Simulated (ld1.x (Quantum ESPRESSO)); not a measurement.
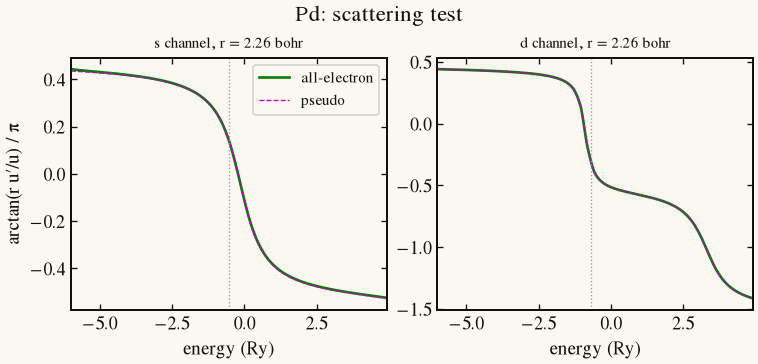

**Figure 1.** Unwrapped phase arctan(r u′/u) in units of π against energy, all-electron (solid) and pseudo (dashed); the pseudo phase is matched to the all-electron one at the reference energy. Here u = r R(r). The dotted line marks the reference energy of the channel. Not drawn: p: not judged.

- Poles, where the radial function vanishes at the test radius: s: all-electron at 3.5 Ry, pseudo at 3.4 Ry; d: all-electron at -0.1 Ry, pseudo at -0.1 Ry.
- Range over which the phases agree within 0.05 rad: s: over the whole range drawn; d: over the whole range drawn. The potential isn't sound: its overlap operator has a negative eigenvalue, -1.6. The s and p channels couldn't be tested for ghost states or cutoffs, since the overlap operator isn't positive definite there.

# Pd: pseudopotential generation (part 1 of 2)

- system: palladium (Pd, Z = 46), core [Ar] 3d10 4s2, reference valence 4p6 4d9.5 5s0 5p0 (an ion of charge +0.5), valence charge 16.
- method: PAW potential, LDA (PZ), scalar-relativistic, made with ld1.x (Quantum ESPRESSO) 7.5

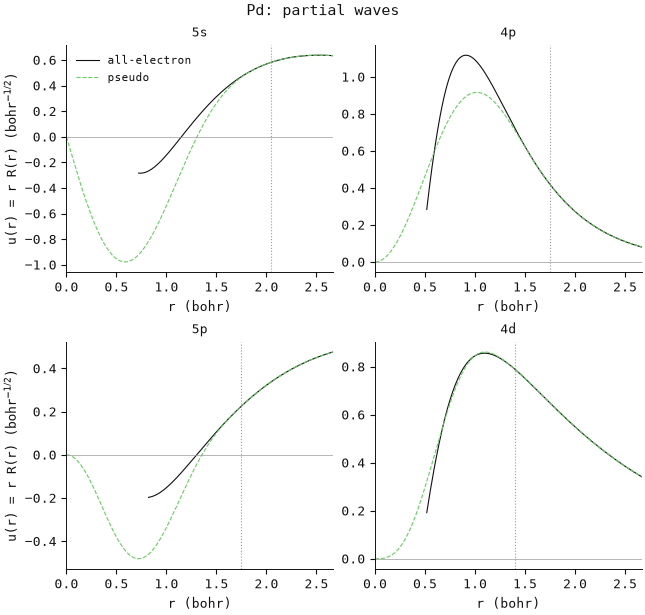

**Figure 2.** All-electron valence functions (solid) with their pseudo partners (dashed). Dotted lines mark the matching radii. The innermost oscillations of some all-electron curves aren't drawn. Pseudo-waves: 5s has a node at about 1.3 bohr; 4p has no node; 5p has a node at about 1.4 bohr; 4d has no node. A node in 5p is allowed, since a lower shell of the same l is also in the valence. The node in 5s is a flaw: the lowest valence state of a channel should be nodeless.

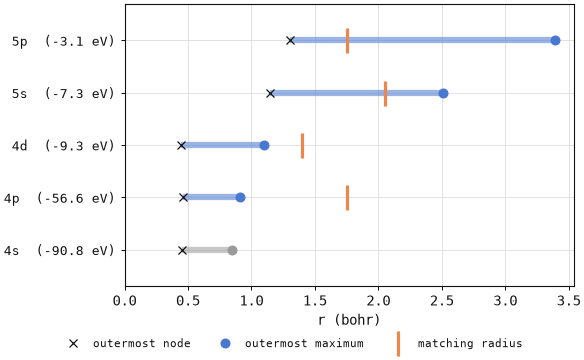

**Figure 3.** Outer shells of the all-electron reference atom: each bar runs from the outermost node (or the nucleus) to the outermost maximum of u(r); the tick is the radius chosen for the pseudo-wave. Shells without a tick have no pseudo-wave of their own. Levels, nodes and maxima are from ld1.x, scalar-relativistic.

- Radii against the shells: 4p: 1.75 bohr, outside the maximum; 4d: 1.40 bohr, outside the maximum; 5s: 2.05 bohr, between node and maximum; 5p: 1.75 bohr, between node and maximum.

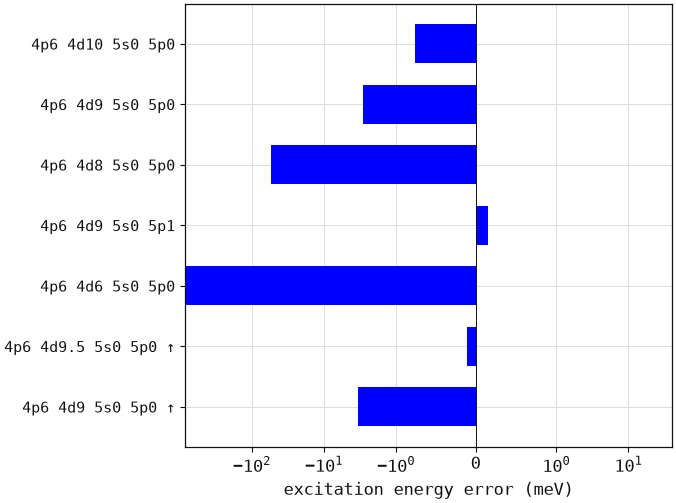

**Figure 4.** Errors, all-electron minus pseudo, of the energies of valence configurations relative to the unpolarised reference 4p6 4d9.5 5s0 5p0. An arrow marks spin-polarised runs filled by Hund’s rule. Not all tests gave a result: 2 of 9 tests not solved.

- Worst configuration: 4p6 4d6 5s0 5p0 (charge +4): the error is -809 meV on an all-electron energy of +111.25 eV relative to the reference, or 0.73 %.
- Errors in meV: 4p6 4d10 5s0 5p0: -0.8; 4p6 4d9 5s0 5p0: -2.9; 4p6 4d8 5s0 5p0: -55; 4p6 4d9 5s0 5p1: +0.1; 4p6 4d6 5s0 5p0: -809; 4p6 4d9.5 5s0 5p0 ↑: -0.1; 4p6 4d9 5s0 5p0 ↑: -3.4.
- Configurations within 10 meV and within 50 meV: 5 and 5 of 7.

These pictures come from the run below.

Input:
```
 &input
   title='Pd', zed=46., rel=1, dft='PZ', iswitch=3,
   config='[Kr] 4d9.5 5s0 5p0',
   nld=3, rlderiv=2.25, eminld=-6.0, emaxld=5.0, deld=0.02
 /
 &inputp
   pseudotype=3, lpaw=.true., tm=.true., lloc=-1, rcloc=1.55,
   nlcc=.true., new_core_ps=.true., rcore=0.85,
   which_augfun='BESSEL', rmatch_augfun=1.00,
   file_pseudopw='Pd.UPF', file_wfcaegen='ae.wfc', file_wfcncgen='nc.wfc', file_beta='beta', file_chi='chi', file_wfcusgen='us.wfc'
 /
6
5S  1  0   0.00   0.00  1.55  2.05  0.0
5S  1  0   0.00  -0.20  1.55  2.05  0.0
4P  2  1   6.00   0.00  1.40  1.75  0.0
5P  3  1   0.00   0.00  1.40  1.75  0.0
4D  3  2   9.50   0.00  1.10  1.40  0.0
4D  3  2   0.00   2.70  1.10  1.40  0.0
 &test
   configts(1)='4p6 4d9.5 5s0 5p0'
 /
```

Input of the test run:
```
 &input
   title='Pd', zed=46., rel=1, dft='PZ', iswitch=2,
   config='[Kr] 4d9.5 5s0 5p0'
 /
 &test
   file_pseudo='Pd.UPF', nconf=10,
   configts(1)='4p6 4d9.5 5s0 5p0',
   configts(2)='4p6 4d10 5s0 5p0',
   configts(3)='4p6 4d9 5s0 5p0',
   configts(4)='4p6 4d8 5s0 5p0',
   configts(5)='4p6 4d8 5s1 5p0',
   configts(6)='4p6 4d9 5s1 5p0',
   configts(7)='4p6 4d9 5s0 5p1',
   configts(8)='4p6 4d6 5s0 5p0',
   configts(9)='4p6 4d9.5 5s0 5p0', lsdts(9)=1,
   configts(10)='4p6 4d9 5s0 5p0', lsdts(10)=1
 /
```

Launched with:
```bash
ld1.x < Pd.in > Pd.out
```

Log:
```
     Program LD1 v.7.5
     --------------------------- All-electron run ----------------------------

     Pd
     scalar relativistic calculation

     atomic number is 46.00
     dft =PZ   lsd =0 sic =0 latt =0  beta=0.20 tr2=1.0E-14
     Exchange-correlation= PZ
                           (   1   1   0   0   0   0   0)
     mesh =1235 r(mesh) =  99.12271 a.u. xmin = -7.00 dx = 0.01250
     1 Ry =  13.60569312 eV, c = 137.03599908

     n l     nl                  e(Ry)          e(Ha)          e(eV)
     1 0     1S 1( 2.00)     -1774.3368      -887.1684    -24141.0827
     2 0     2S 1( 2.00)      -259.4545      -129.7273     -3530.0583
     2 1     2P 1( 6.00)      -232.8125      -116.4063     -3167.5755
     3 0     3S 1( 2.00)       -47.0611       -23.5306      -640.2989
     3 1     3P 1( 6.00)       -38.3038       -19.1519      -521.1498
     4 0     4S 1( 2.00)        -6.6701        -3.3351       -90.7519
     4 1     4P 1( 6.00)        -4.1635        -2.0817       -56.6469
     3 2     3D 1(10.00)       -24.3490       -12.1745      -331.2852
     4 2     4D 1( 9.50)        -0.6824        -0.3412        -9.2844
     5 0     5S 1( 0.00)        -0.5354        -0.2677        -7.2850
     5 1     5P 1( 0.00)        -0.2260        -0.1130        -3.0746

     final scf error:  8.1E-15 reached in  26 iterations

     Etot =  -10082.013979 Ry,   -5041.006990 Ha, -137172.788265 eV

     Ekin =   10454.797818 Ry,    5227.398909 Ha,  142244.770770 eV
     Encl =  -24354.813716 Ry,  -12177.406858 Ha, -331364.121488 eV
     Eh   =    4095.873326 Ry,    2047.936663 Ha,   55727.195551 eV
     Exc  =    -277.871408 Ry,    -138.935704 Ha,   -3780.633098 eV

     normalization and overlap integrals

     s(1S/1S) =  1.000000  <r> =   0.0319  <r2> =    0.0014  r(max) =   0.0207
     s(2S/2S) =  1.000000  <r> =   0.1385  <r2> =    0.0226  r(max) =   0.1175
     s(2P/2P) =  1.000000  <r> =   0.1207  <r2> =    0.0178  r(max) =   0.0938
     s(3S/3S) =  1.000000  <r> =   0.3800  <r2> =    0.1652  r(max) =   0.3443
     s(3P/3P) =  1.000000  <r> =   0.3792  <r2> =    0.1671  r(max) =   0.3358
     s(4S/4S) =  1.000000  <r> =   0.9453  <r2> =    1.0143  r(max) =   0.8469
     s(4P/4P) =  1.000000  <r> =   1.0419  <r2> =    1.2479  r(max) =   0.9129
     s(3D/3D) =  1.000000  <r> =   0.3579  <r2> =    0.1529  r(max) =   0.2819
     s(4D/4D) =  1.000000  <r> =   1.5201  <r2> =    2.8834  r(max) =   1.1012
     s(5S/5S) =  1.000000  <r> =   3.0526  <r2> =   10.6949  r(max) =   2.5127
     s(5P/5P) =  1.000000  <r> =   4.2602  <r2> =   21.2337  r(max) =   3.3918

     ------------------------ End of All-electron run ------------------------

     --------------------- Generating PAW atomic setup --------------------

      Generating local potential from pseudized AE potential:
      Matching radius rcloc =   1.5500

      Local pseudo, rcloc= 1.563 Estimated cut-off energy=    10.23 Ry

      Computing core charge for nlcc:

       r > 0.86 : true rho core
      Core charge pseudized with two Bessel functions
      Integrated core pseudo-charge :   6.20
      Wfc-us  5S rcutus= 2.057  Estimated cut-off energy=    28.31 Ry
      Wfc-us  5S rcutus= 2.057  Estimated cut-off energy=    10.00 Ry
      Wfc-us  4P rcutus= 1.771  Estimated cut-off energy=    27.47 Ry
      Wfc-us  5P rcutus= 1.771  Estimated cut-off energy=    51.27 Ry
      Wfc-us  4D rcutus= 1.414  Estimated cut-off energy=    56.89 Ry
      Wfc-us  4D rcutus= 1.414  Estimated cut-off energy=    75.74 Ry

     Required augmentation: BESSEL   radius:    1.000000
     Suggested rho cutoff for augmentation:  97.54 Ry

     Estimated PAW energy = -441.256983 Ryd

     The PAW screened D coefficients
     4.99750    -0.60161     0.00000     0.00000     0.00000     0.00000
    -0.60161     0.42902     0.00000     0.00000     0.00000     0.00000
     0.00000     0.00000    -1.35377     0.67566     0.00000     0.00000
     0.00000     0.00000     0.67566     0.14230     0.00000     0.00000
     0.00000     0.00000     0.00000     0.00000    -0.76634    -0.61913
     0.00000     0.00000     0.00000     0.00000    -0.61913    -0.49430

     The PAW descreened D coefficients (US)
    -4.02849     0.85981     0.00000     0.00000     0.00000     0.00000
     0.85981     0.54757     0.00000     0.00000     0.00000     0.00000
     0.00000     0.00000     3.54793    -1.46853     0.00000     0.00000
     0.00000     0.00000    -1.46853    -1.71692     0.00000     0.00000
     0.00000     0.00000     0.00000     0.00000    -0.11280     0.01927
     0.00000     0.00000     0.00000     0.00000     0.01927     0.11324

     ------------------- End of pseudopotential generation -------------------

     --------------------------- All-electron run ----------------------------

     Pd
     scalar relativistic calculation

     atomic number is 46.00
     dft = SLA  PZ   NOGX NOGC   lsd =0 sic =0 latt =0  beta=0.20 tr2=1.0E-14
     Exchange-correlation=  SLA  PZ   NOGX NOGC
                           (   1   1   0   0   0   0   0)
     mesh =1235 r(mesh) =  99.12271 a.u. xmin = -7.00 dx = 0.01250
     1 Ry =  13.60569312 eV, c = 137.03599908

     n l     nl                  e(Ry)          e(Ha)          e(eV)
     1 0     1S 1( 2.00)     -1774.3368      -887.1684    -24141.0827
     2 0     2S 1( 2.00)      -259.4545      -129.7273     -3530.0583
     2 1     2P 1( 6.00)      -232.8125      -116.4063     -3167.5755
     3 0     3S 1( 2.00)       -47.0611       -23.5306      -640.2989
     3 1     3P 1( 6.00)       -38.3038       -19.1519      -521.1498
     4 0     4S 1( 2.00)        -6.6701        -3.3351       -90.7519
     4 1     4P 1( 6.00)        -4.1635        -2.0817       -56.6469
     3 2     3D 1(10.00)       -24.3490       -12.1745      -331.2852
     4 2     4D 1( 9.50)        -0.6824        -0.3412        -9.2844
     5 0     5S 1( 0.00)        -0.5354        -0.2677        -7.2850
     5 1     5P 1( 0.00)        -0.2260        -0.1130        -3.0746

     final scf error:  8.1E-15 reached in  26 iterations

     Etot =  -10082.013979 Ry,   -5041.006990 Ha, -137172.788265 eV

     Ekin =   10454.797818 Ry,    5227.398909 Ha,  142244.770770 eV
     Encl =  -24354.813716 Ry,  -12177.406858 Ha, -331364.121488 eV
     Eh   =    4095.873326 Ry,    2047.936663 Ha,   55727.195551 eV
     Exc  =    -277.871408 Ry,    -138.935704 Ha,   -3780.633098 eV

     normalization and overlap integrals

     s(1S/1S) =  1.000000  <r> =   0.0319  <r2> =    0.0014  r(max) =   0.0207
     s(2S/2S) =  1.000000  <r> =   0.1385  <r2> =    0.0226  r(max) =   0.1175
     s(2P/2P) =  1.000000  <r> =   0.1207  <r2> =    0.0178  r(max) =   0.0938
     s(3S/3S) =  1.000000  <r> =   0.3800  <r2> =    0.1652  r(max) =   0.3443
     s(3P/3P) =  1.000000  <r> =   0.3792  <r2> =    0.1671  r(max) =   0.3358
     s(4S/4S) =  1.000000  <r> =   0.9453  <r2> =    1.0143  r(max) =   0.8469
     s(4P/4P) =  1.000000  <r> =   1.0419  <r2> =    1.2479  r(max) =   0.9129
     s(3D/3D) =  1.000000  <r> =   0.3579  <r2> =    0.1529  r(max) =   0.2819
     s(4D/4D) =  1.000000  <r> =   1.5201  <r2> =    2.8834  r(max) =   1.1012
     s(5S/5S) =  1.000000  <r> =   3.0526  <r2> =   10.6949  r(max) =   2.5127
     s(5P/5P) =  1.000000  <r> =   4.2602  <r2> =   21.2337  r(max) =   3.3918

     ------------------------ End of All-electron run ------------------------

     Computing logarithmic derivative in   2.25947

       Warning: n=1, l=0 expected 0 nodes, found 1
       Setting wfc to zero for this iteration
       (This warning will only be printed once per wavefunction)

       Zero norm: self consistency problem; state:  3 (l=  0, j=0.0)
     Computing logarithmic derivative in   2.25947
     Computing the partial wave expansion
     R is outside the sphere for l=    0 j= 0.00
     R is outside the sphere for l=    0 j= 0.00
     R is outside the sphere for l=    1 j= 0.00
     R is outside the sphere for l=    1 j= 0.00
     R is outside the sphere for l=    2 j= 0.00
     R is outside the sphere for l=    2 j= 0.00

     ---------------------- Testing the pseudopotential ----------------------

     Pd
     scalar relativistic calculation

     atomic number is 46.00   valence charge is 16.00
     dft = SLA  PZ   NOGX NOGC   lsd =0 sic =0 latt =0  beta=0.20 tr2=1.0E-14
     mesh =1235 r(mesh) =  99.12271 xmin = -7.00 dx = 0.01250

     n l     nl             e AE (Ry)        e PS (Ry)    De AE-PS (Ry)
     2 1     4P   1( 6.00)       -4.16347       -4.16347        0.00000
     3 2     4D   1( 9.50)       -0.68239       -0.68239        0.00001
     1 0     5S   1( 0.00)       -0.53543       -0.53543        0.00000
     3 1     5P   1( 0.00)       -0.22598       -0.22598       -0.00000

     eps = 1.1E-15  iter =  6

     Etot =  -10082.013979 Ry,   -5041.006990 Ha, -137172.788265 eV
     Etotps =  -441.257009 Ry,    -220.628505 Ha,   -6003.607457 eV

     Ekin =     284.256650 Ry,     142.128325 Ha,    3867.508753 eV
     Encl =    -613.716138 Ry,    -306.858069 Ha,   -8350.033439 eV
     Ehrt =     166.073871 Ry,      83.036935 Ha,    2259.550121 eV
     Ecxc =    -277.871392 Ry,    -138.935696 Ha,   -3780.632892 eV
     (Ecc =     -12.096024 Ry,      -6.048012 Ha,    -164.574794 eV)

     ---------------------- End of pseudopotential test ----------------------
```

Output of the test run (extracts):
```
     ---------------------- Testing the pseudopotential ----------------------

     Pd
     scalar relativistic calculation

     atomic number is 46.00   valence charge is 16.00
     dft =SLA  PZ   NOGX NOGC   lsd =0 sic =0 latt =0  beta=0.20 tr2=1.0E-14
     mesh =1235 r(mesh) =  99.12271 xmin = -7.00 dx = 0.01250

     n l     nl             e AE (Ry)        e PS (Ry)    De AE-PS (Ry)
     2 1     4P   1( 6.00)       -4.16347       -4.16347        0.00000
     3 2     4D   1( 9.50)       -0.68239       -0.68239        0.00001
     1 0     5S   1( 0.00)       -0.53543       -0.53543        0.00000
     3 1     5P   1( 0.00)       -0.22598       -0.22598       -0.00000

     eps = 1.0E-15  iter =  6

     Etot =  -10082.013979 Ry,   -5041.006990 Ha, -137172.788265 eV
     Etotps =  -441.257009 Ry,    -220.628505 Ha,   -6003.607457 eV

     Ekin =     284.256650 Ry,     142.128325 Ha,    3867.508754 eV
     Encl =    -613.716138 Ry,    -306.858069 Ha,   -8350.033439 eV
     Ehrt =     166.073871 Ry,      83.036935 Ha,    2259.550121 eV
     Ecxc =    -277.871392 Ry,    -138.935696 Ha,   -3780.632892 eV
     (Ecc =     -12.096024 Ry,      -6.048012 Ha,    -164.574794 eV)

     ---------------------- End of pseudopotential test ----------------------

     ---------------------- Testing the pseudopotential ----------------------

     Pd
     scalar relativistic calculation

     atomic number is 46.00   valence charge is 16.00
     dft =SLA  PZ   NOGX NOGC   lsd =0 sic =0 latt =0  beta=0.20 tr2=1.0E-14
     mesh =1235 r(mesh) =  99.12271 xmin = -7.00 dx = 0.01250

     n l     nl             e AE (Ry)        e PS (Ry)    De AE-PS (Ry)
     2 1     4P   1( 6.00)       -3.77514       -3.77494       -0.00020
     3 2     4D   1(10.00)       -0.31692       -0.31680       -0.00011
     1 0     5S   1( 0.00)       -0.26598       -0.26598        0.00000
     3 1     5P   1( 0.00)       -0.02638       -0.02649        0.00011

     eps = 4.3E-16  iter = 14

     Etot =  -10082.261635 Ry,   -5041.130817 Ha, -137176.157790 eV
     Etotps =  -441.504609 Ry,    -220.752304 Ha,   -6006.976221 eV
     dEtot_ae =      -0.247656 Ry
     dEtot_ps =      -0.247600 Ry,   Delta E=      -0.000056 Ry

     Ekin =     285.143479 Ry,     142.571740 Ha,    3879.574678 eV
     Encl =    -620.504080 Ry,    -310.252040 Ha,   -8442.388095 eV
     Ehrt =     172.062820 Ry,      86.031410 Ha,    2341.033933 eV
     Ecxc =    -278.206829 Ry,    -139.103414 Ha,   -3785.196737 eV
     (Ecc =     -12.096024 Ry,      -6.048012 Ha,    -164.574794 eV)

     ---------------------- End of pseudopotential test ----------------------

     ---------------------- Testing the pseudopotential ----------------------

     Pd
     scalar relativistic calculation

     atomic number is 46.00   valence charge is 16.00
     dft =SLA  PZ   NOGX NOGC   lsd =0 sic =0 latt =0  beta=0.20 tr2=1.0E-14
     mesh =1235 r(mesh) =  99.12271 xmin = -7.00 dx = 0.01250

     n l     nl             e AE (Ry)        e PS (Ry)    De AE-PS (Ry)
     2 1     4P   1( 6.00)       -4.60334       -4.60446        0.00112
     3 2     4D   1( 9.00)       -1.09420       -1.09516        0.00096
     1 0     5S   1( 0.00)       -0.83649       -0.83649        0.00000
     3 1     5P   1( 0.00)       -0.46931       -0.46978        0.00048

     eps = 2.5E-15  iter = 12

     Etot =  -10081.571572 Ry,   -5040.785786 Ha, -137166.769000 eV
     Etotps =  -440.814388 Ry,    -220.407194 Ha,   -5997.585287 eV
     dEtot_ae =       0.442408 Ry
     dEtot_ps =       0.442621 Ry,   Delta E=      -0.000214 Ry

     Ekin =     282.479064 Ry,     141.239532 Ha,    3843.323453 eV
     Encl =    -605.342305 Ry,    -302.671153 Ha,   -8236.101637 eV
     Ehrt =     159.499161 Ry,      79.749581 Ha,    2170.096643 eV
     Ecxc =    -277.450308 Ry,    -138.725154 Ha,   -3774.903745 eV
     (Ecc =     -12.096024 Ry,      -6.048012 Ha,    -164.574794 eV)

     ---------------------- End of pseudopotential test ----------------------

     ---------------------- Testing the pseudopotential ----------------------

     Pd
     scalar relativistic calculation

     atomic number is 46.00   valence charge is 16.00
     dft =SLA  PZ   NOGX NOGC   lsd =0 sic =0 latt =0  beta=0.20 tr2=1.0E-14
     mesh =1235 r(mesh) =  99.12271 xmin = -7.00 dx = 0.01250

     n l     nl             e AE (Ry)        e PS (Ry)    De AE-PS (Ry)
     2 1     4P   1( 6.00)       -5.60258       -5.61055        0.00796  !
     3 2     4D   1( 8.00)       -2.02678       -2.03455        0.00777  !
     1 0     5S   1( 0.00)       -1.51294       -1.51294        0.00000
     3 1     5P   1( 0.00)       -1.04520       -1.05147        0.00628  !

     eps = 1.7E-15  iter = 18

     Etot =  -10080.022147 Ry,   -5040.011074 Ha, -137145.688006 eV
     Etotps =  -439.261144 Ry,    -219.630572 Ha,   -5976.452326 eV
     dEtot_ae =       1.991832 Ry
     dEtot_ps =       1.995865 Ry,   Delta E=      -0.004033 Ry

     Ekin =     276.452252 Ry,     138.226126 Ha,    3761.324502 eV
     Encl =    -584.549370 Ry,    -292.274685 Ha,   -7953.199339 eV
     Ehrt =     145.224931 Ry,      72.612465 Ha,    1975.885841 eV
     Ecxc =    -276.388957 Ry,    -138.194478 Ha,   -3760.463330 eV
     (Ecc =     -12.096024 Ry,      -6.048012 Ha,    -164.574794 eV)

     ---------------------- End of pseudopotential test ----------------------
```

(Continued in part 2.) Outcome of the run: generated, but the overlap operator is not positive, so unusable; ld1.x warns of wrong node counts.

The run behind this needed 5.2 s of wall time on one thread (processor not recorded).
